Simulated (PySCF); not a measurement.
# Os(OH)2: triplet, from a linear start

Aim: relax Os(OH)2 as a triplet from a hand-made linear geometry, check by its vibrations whether the end is a minimum, and collect its spectrum and constants.

Computed with PySCF 2.14.0. Level: PBE0, basis Os def2-SVP with ECP60, O def2-SVP, H def2-SVP, scalar-relativistic core potentials, no spin–orbit coupling, density fitting.

### Step 1. The system as given

5 atoms, charge 0, spin multiplicity 3.

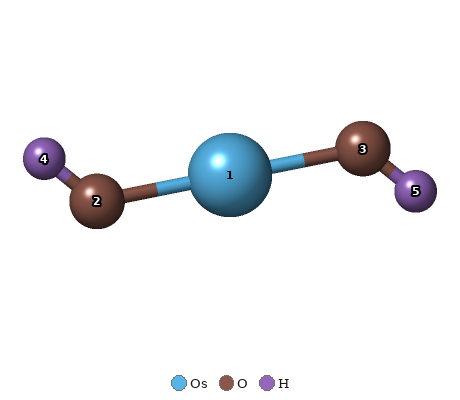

The starting geometry (osmium blue, oxygen brown, hydrogen purple); atoms are numbered from 1 in the order of the file.

```xyz
5
charge 0 multiplicity 3
Os    0.0000    0.0000    0.0000
O     0.0000    0.0000    1.9200
O     0.0000    0.0000   -1.9200
H    -0.7354    0.0000    2.5371
H     0.7354    0.0000   -2.5371
```

### Step 2. Linear start, triplet: relaxation

The steps below are one call of a driver around PySCF. For each, scf.py gives the equivalent set-up of the SCF; relaxations use the driver's own optimiser. Before each start the driver seeks the lowest SCF state from one or more starting densities and follows internal instabilities, so scf.py alone need not reach the same state.

The program finds C2h symmetry in the start, which this walk keeps. The walk stops when the largest gradient is under 0.0003 Eh/bohr and the energy has settled too.

Contents of scf.py:

```python
from pyscf import gto, scf, dft
mol = gto.M(atom='''
Os     0.000000     0.000000     0.000000
O     -0.000000     0.000000     1.920000
O      0.000000     0.000000    -1.920000
H     -0.735400     0.000000     2.537100
H      0.735400     0.000000    -2.537100''',
    basis={'Os': 'def2-SVP', 'O': 'def2-SVP', 'H': 'def2-SVP'},
    ecp={'Os': 'def2-SVP'},
    charge=0, spin=2)
mf = dft.UKS(mol, xc='PBE0')
mf.grids.atom_grid = (50, 194)
aux = {'Os': 'def2-universal-JKFIT', 'O': 'def2-universal-JKFIT', 'H': 'def2-universal-JKFIT'}
mf = mf.density_fit(auxbasis=aux)
mf.kernel()
```

Steps of the walk:

```
step  energy (Eh)  change (kJ/mol)  largest symmetric gradient (Eh/bohr)
   0  -241.992539             0.00                               0.04346
   1  -241.999356           -17.90                               0.00400
   2  -241.999422           -18.07                               0.00047
   3  -241.999424           -18.08                               0.00017
```

The walk took 4 s on 4 threads, shared host.

Geometry (Å) and forces (eV/Å) at some steps:

```
step 0
Os   0.000   0.000   0.000   0.000   0.000   0.000
O    0.000   0.000   1.920   0.328   0.000  -2.235
O    0.000   0.000  -1.920  -0.329   0.000   2.235
H   -0.735   0.000   2.537  -0.262   0.000   0.043
H    0.735   0.000  -2.537   0.262   0.000  -0.044
step 1
Os   0.000   0.000   0.000   0.000   0.000   0.000
O    0.009   0.000   1.844  -0.198   0.000   0.100
O   -0.009   0.000  -1.844   0.198   0.000  -0.100
H   -0.725   0.000   2.478   0.205   0.000  -0.199
H    0.725   0.000  -2.478  -0.205   0.000   0.199
step 2
Os   0.000   0.000   0.000   0.000   0.000   0.000
O    0.008   0.000   1.840   0.023   0.000   0.020
O   -0.008   0.000  -1.840  -0.023   0.000  -0.020
H   -0.722   0.000   2.470  -0.022   0.000   0.011
H    0.722   0.000  -2.470   0.022   0.000  -0.011
step 3
Os   0.000   0.000   0.000   0.000   0.000   0.000
O    0.009   0.000   1.841   0.008   0.000  -0.003
O   -0.009   0.000  -1.841  -0.008   0.000   0.003
H   -0.723   0.000   2.471  -0.007   0.000  -0.003
H    0.723   0.000  -2.471   0.007   0.000   0.003
```

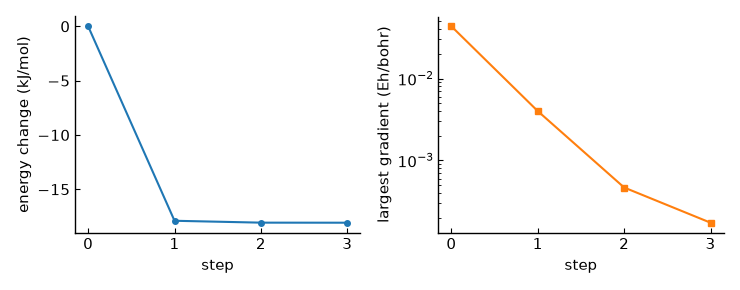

Energy and largest gradient along the walk.

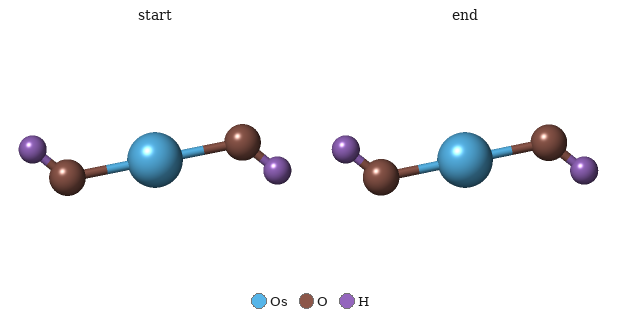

The geometry along the walk, at one scale.

End point (C2h, 3 steps, 18.1 kJ/mol gained): Os–O 1.841 Å (×2), O–H 0.965 Å (×2); H–O–Os 130.4° (×2), O–Os–O 180.0°.

### Step 3. Hessian and properties

On the finer grid the gradient is checked again; gradients at displacements of ±0.01 bohr then give force constants and infrared intensities.

scf.py, as its differences from that of step 2:

```diff
@@ -4,4 +4,4 @@
-O     -0.000000     0.000000     1.920000
-O      0.000000     0.000000    -1.920000
-H     -0.735400     0.000000     2.537100
-H      0.735400     0.000000    -2.537100''',
+O      0.011225     0.000000     1.841493
+O     -0.011225     0.000000    -1.841493
+H     -0.723691     0.000000     2.467532
+H      0.723691     0.000000    -2.467532''',
@@ -12 +12 @@
-mf.grids.atom_grid = (50, 194)
+mf.grids.atom_grid = (75, 302)
```

The driver hands on the density of the step before, so the log starts near convergence.

SCF at the final geometry:

```text
init E= -241.999329906057
[... the frontier-level lines of each cycle are left out ...]
cycle= 1 E= -241.99932990585  delta_E= 2.08e-10  |g|= 3.14e-05  |ddm|= 4.06e-05
cycle= 2 E= -241.999329904044  delta_E= 1.81e-09  |g|= 7.48e-05  |ddm|= 7.39e-05
cycle= 3 E= -241.99932990634  delta_E= -2.3e-09  |g|= 2.95e-06  |ddm|= 5.07e-05
cycle= 4 E= -241.999329906373  delta_E= -3.27e-11  |g|= 2.45e-06  |ddm|= 1.03e-05
Extra cycle  E= -241.99932990642  delta_E= -4.72e-11  |g|= 2.78e-06  |ddm|= 1.64e-05
converged SCF energy = -241.99932990642  <S^2> = 2.0585778  2S+1 = 3.0388009
```

The whole step took 28 s.

Geometry: C2h; Os–O 1.842 Å (×2), O–H 0.965 Å (×2); H–O–Os 130.1° (×2), O–Os–O 180.0°.

Modes, for the most abundant isotopes:

| symmetry | ω (cm⁻¹) | IR (km/mol) | μ (u) |
| --- | --- | --- | --- |
| au | 69i | 17.8 | 3.71 |
| bu | 192 | 11.0 | 4.83 |
| bu | 541 | 357 | 1.21 |
| ag | 577 | 0.0 | 1.18 |
| au | 614 | 139 | 1.30 |
| bu | 748 | 173 | 9.42 |
| ag | 759 | 0.0 | 6.19 |
| bu | 3867 | 397 | 1.07 |
| ag | 3870 | 0.0 | 1.07 |

With 1 mode imaginary (up to 69i cm⁻¹) this point is a saddle.

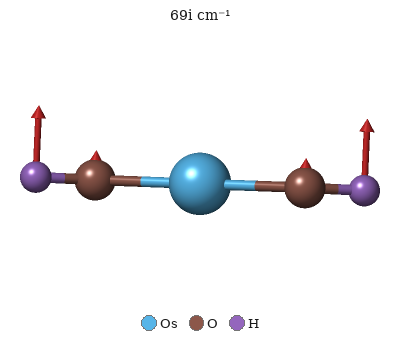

The imaginary mode, as arrows.

Properties at this point:

| Quantity | Value |
| --- | --- |
| Dipole moment | 0.00 D |
| Highest occupied level | -6.17 eV |
| Lowest empty level | -3.04 eV |
| Rotational constants | 17.07, 0.1395, 0.1384 cm⁻¹ |
| Zero-point energy (real modes) | 66.8 kJ/mol |
| Principal polarisabilities | 40.1, 42.6, 58.2 bohr³ |
| Atomisation energy without zero-point energy | 1593 kJ/mol |
| Principal traceless quadrupole moments about the centre of mass | -8.52, -6.40, 14.92 D Å |
| Spin squared ⟨S²⟩ | 2.059 |

Charges (e) and bond orders:

| atom | Mulliken | Löwdin | polar tensor | spin (Mulliken) | Mayer order to Os1 |
| --- | --- | --- | --- | --- | --- |
| Os1 | 0.43 | -0.01 | 0.69 | 1.94 | – |
| O2,3 | -0.44 | -0.10 | -0.69 | 0.00 | 1.19 |
| H4,5 | 0.23 | 0.11 | 0.34 | 0.03 | 0.02 |

Outer orbital energies (eV). α occupied: -12.15, -11.25, -10.06, -9.69, -8.10, -7.30, -7.12, -6.76; empty: -3.04, 0.48, 0.92, 1.02. β occupied: -16.00, -13.82, -11.25, -11.09, -9.88, -9.68, -6.54, -6.17; empty: -2.69, -2.31, -2.24, 0.86.

Mulliken populations on Os1 (outside its core potential): s 3.26, p 6.24, d 6.01, f 0.06.

### Step 4. Leaving the saddle point

The atoms are moved a little along the softest imaginary mode and relaxed again.

The program finds C2 symmetry in the start, which this walk keeps. Threshold on the gradient: 0.0003 Eh/bohr, with a further test on the energy change.

scf.py, as its differences from that of step 3:

```diff
@@ -3,5 +3,5 @@
-Os     0.000000     0.000000     0.000000
-O      0.011225     0.000000     1.841493
-O     -0.011225     0.000000    -1.841493
-H     -0.723691     0.000000     2.467532
-H      0.723691     0.000000    -2.467532''',
+Os     0.000000     0.019867     0.000000
+O      0.011225    -0.103464     1.841493
+O     -0.011225    -0.103464    -1.841493
+H     -0.723691    -0.250000     2.467532
+H      0.723691    -0.250000    -2.467532''',
@@ -12 +12 @@
-mf.grids.atom_grid = (75, 302)
+mf.grids.atom_grid = (50, 194)
```

Steps of the walk:

```
step  energy (Eh)  change (kJ/mol)  largest symmetric gradient (Eh/bohr)
   0  -241.999281             0.00                               0.00797
   1  -241.999556            -0.72                               0.00118
   2  -241.999571            -0.76                               0.00092
   3  -241.999611            -0.87                               0.00344
   4  -241.999622            -0.90                               0.00483
   5  -241.999712            -1.13                               0.00315
   6  -241.999795            -1.35                               0.00373
   7  -241.999897            -1.62                               0.00091
   8  -241.999923            -1.69                               0.00031
   9  -241.999932            -1.71                               0.00057
  10  -241.999934            -1.71                               0.00015
```

The walk took 13 s.

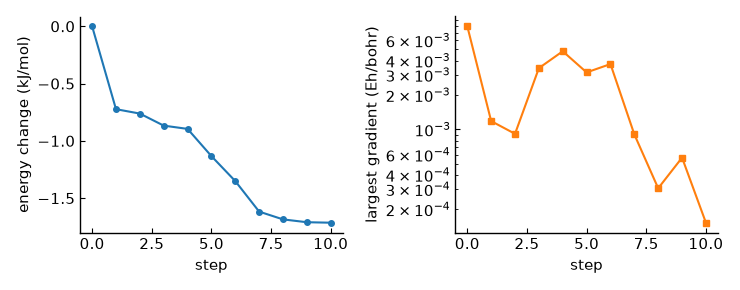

Energy and largest gradient along the walk.

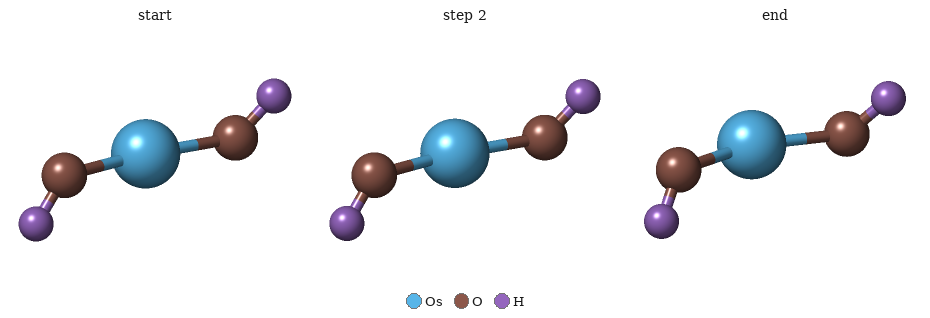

The geometry along the walk, at one scale.

It settles in C2 symmetry, 1.7 kJ/mol below the start, after 10 steps: Os–O 1.840 Å (×2), O–H 0.966 Å (×2); H–O–Os 127.4° (×2), O–Os–O 160.1°.

### Step 5. Hessian and properties

As before: finer grid, then central differences.

scf.py, as its differences from that of step 4:

```diff
@@ -3,5 +3,5 @@
-Os     0.000000     0.019867     0.000000
-O      0.011225    -0.103464     1.841493
-O     -0.011225    -0.103464    -1.841493
-H     -0.723691    -0.250000     2.467532
-H      0.723691    -0.250000    -2.467532''',
+Os    -0.000000     0.051098     0.000000
+O      0.020036    -0.266389     1.812428
+O     -0.020036    -0.266389    -1.812428
+H     -0.696901    -0.620549     2.353355
+H      0.696901    -0.620549    -2.353355''',
@@ -12 +12 @@
-mf.grids.atom_grid = (50, 194)
+mf.grids.atom_grid = (75, 302)
```

SCF at the final geometry:

```text
init E= -241.999884789626
[... the frontier-level lines of each cycle are left out ...]
cycle= 1 E= -241.99988478981  delta_E= -1.84e-10  |g|= 6.45e-06  |ddm|= 3.85e-05
cycle= 2 E= -241.999884789902  delta_E= -9.19e-11  |g|= 8.44e-06  |ddm|= 3.04e-05
Extra cycle  E= -241.999884789881  delta_E= 2.1e-11  |g|= 1.66e-05  |ddm|= 3.06e-05
converged SCF energy = -241.999884789881  <S^2> = 2.0395625  2S+1 = 3.0262601
```

The whole step took 32 s.

Geometry: C2; Os–O 1.840 Å (×2), O–H 0.965 Å (×2); H–O–Os 127.4° (×2), O–Os–O 160.1°.

Harmonic modes (main isotopes):

```tsv
symmetry	ω (cm⁻¹)	IR (km/mol)
a	89	10.3
b	368	14.2
a	490	113
b	579	365
a	699	10.5
b	748	138
a	764	13.9
b	3867	342
a	3870	47.1
```

All wavenumbers are real: a minimum.

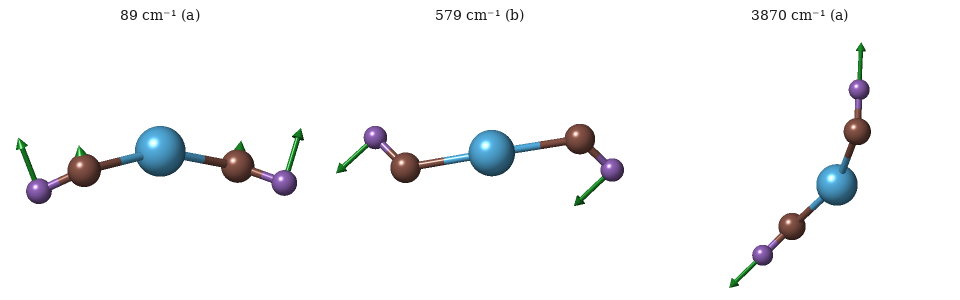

Displacements of 3 of the modes, as arrows (one member where a mode is degenerate).

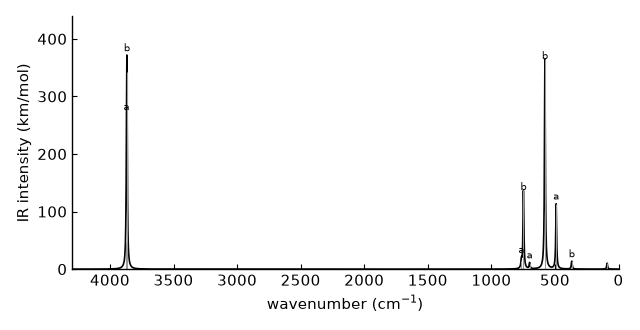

The harmonic infrared spectrum (widths in cm⁻¹). Lines are broadened to a width of 8 cm⁻¹ (Lorentzian).

Constants and moments:

- Dipole moment: 1.14 D
- Highest occupied level: -6.12 eV
- Lowest empty level: -2.85 eV
- Rotational constants: 3.747, 0.1438, 0.1407 cm⁻¹
- Zero-point energy: 68.6 kJ/mol
- Principal polarisabilities: 40.7, 44.4, 56.2 bohr³
- Atomisation energy without zero-point energy: 1594 kJ/mol
- Principal traceless quadrupole moments about the centre of mass: -8.53, -4.10, 12.63 D Å
- Entropy at 298.15 K and 1 bar (electronic part: spin only): 302.5 J/(mol K)
- Heat capacity Cp at 298.15 K: 67.3 J/(mol K)
- Enthalpy at 298.15 K above 0 K: 14.64 kJ/mol
- Rotational symmetry number: 2
- Spin squared ⟨S²⟩: 2.040

Charges (e) and bond orders:

| atom | Mulliken | Löwdin | polar tensor | spin (Mulliken) | Mayer order to Os1 |
| --- | --- | --- | --- | --- | --- |
| Os1 | 0.40 | -0.02 | 0.69 | 1.93 | – |
| O2,3 | -0.43 | -0.10 | -0.68 | 0.01 | 1.21 |
| H4,5 | 0.23 | 0.11 | 0.34 | 0.02 | 0.02 |

Mulliken populations on Os1 (outside its core potential): s 3.25, p 6.24, d 6.06, f 0.06.

### Step 6. All stationary points

| spin | group | bonds | imaginary modes (cm⁻¹) | ΔE (kJ/mol) | with zero-point energy |
| --- | --- | --- | --- | --- | --- |
| triplet | C2 | Os–O 1.840 Å (×2), O–H 0.965 Å (×2) | none | 0.0 | 0.0 |
| triplet | C2h | Os–O 1.842 Å (×2), O–H 0.965 Å (×2) | 69i | 1.5 | – |

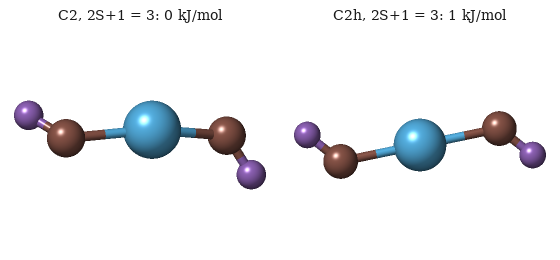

The points, lowest first (osmium blue, oxygen brown, hydrogen purple).

### Step 7. Summary of results

| quantity | value |
| --- | --- |
| minimum | triplet, C2 |
| geometry | Os–O 1.840 Å (×2), O–H 0.965 Å (×2); H–O–Os 127.4° (×2), O–Os–O 160.1° |
| wavenumbers (cm⁻¹) | 89 (a), 368 (b), 490 (a), 579 (b), 699 (a), 748 (b), 764 (a), 3867 (b), 3870 (a) |
| dipole moment | 1.14 D |
| highest occupied, lowest empty level (either spin) | -6.12, -2.85 eV |
| polar-tensor charge of Os1 | +0.69 e |
| zero-point energy | 68.6 kJ/mol |
| entropy at 298.15 K | 302.5 J/(mol K) |
| atomisation energy (no zero-point energy) | 1594 kJ/mol |
| ⟨S²⟩ | 2.040 |

**Reading.** The linear start (C2h) ends in a minimum of C2 symmetry, after a stop at a saddle point 1.5 kJ/mol higher, from which it was pushed off along an imaginary mode. The strongest infrared band lies at 579 cm⁻¹ (b). Most of the spin sits on Os1 (Mulliken spin 1.93, against 2 for the whole molecule). Only this shape and spin were tried, so other structures or states may lie lower. Modes under about 90 cm⁻¹ are uncertain by tens of cm⁻¹. One determinant may miss the lowest occupation of an open d or f shell. Spin–orbit coupling, left out here, can matter for elements this heavy.

The search up to here took 94 s on 4 threads, shared host.
